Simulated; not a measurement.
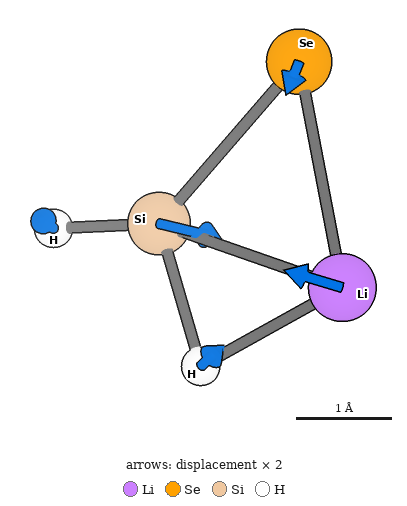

This is a relaxation of LiSiH₂Se (multiplicity 2). The starting structure is drawn; blue arrows show the displacements, magnified 2 times. The two geometries are superimposed by the best rigid fit.

A ball-and-stick model, seen from a free direction.

These are results of UKS PBE-D4/def2-SVP, not measurements.

Input
```yaml
crystal:
  periodic: [false, false, false]
  atoms:
    - {symbol: Li, position_ang: [-1.035778, -1.489356, 0.728078]}
    - {symbol: Se, position_ang: [1.422188, -0.878414, 1.214806]}
    - {symbol: Si, position_ang: [0.320783, 0.585195, -0.374152]}
    - {symbol: H, position_ang: [-1.288716, 0.039914, -0.577080]}
    - {symbol: H, position_ang: [0.581522, 1.742661, -0.991652]}
basis:
  gaussian: {orbitals: def2-SVP}
magnetization: {spin_polarized: true, initial_magnetization: 1}
hamiltonian: {xc: pbe, dispersion: d4}
relax: {f_tol: 0.03, max_steps: 250}
```

Run as
```bash
dft run in.yaml --threads 2 --pin off --events-out ev --progress --plain --max-ram 4352MiB
```

Describe the change and its energy.

The atom that moves furthest after the best rigid fit is Si3 (0.46 Å). Largest moves by element: Si 0.46 Å, H 0.44 Å, Li 0.33 Å, Se 0.20 Å. Near-neighbour distances that change, for instance: Li1–Se2 2.579 → 2.341 Å, Se2–Si3 2.425 → 2.240 Å, Si3–H5 1.338 → 1.520 Å, Li1–H4 2.026 → 1.853 Å. Bond angles that change, for instance: Li1–Si3–H5 161.2° → 121.2°, Se2–Si3–H5 137.4° → 116.2°, H4–Si3–H5 113.8° → 101.3°. The energy falls by 29.1 kcal/mol in 6 accepted moves (7 points after the start). The largest force component goes from 5.7 to 0.0081 eV/Å. The line search rejected the trial step at point 6 of the run, counted from 0. The run took 20 s on 2 threads of Arm Neoverse V1 (shared host).
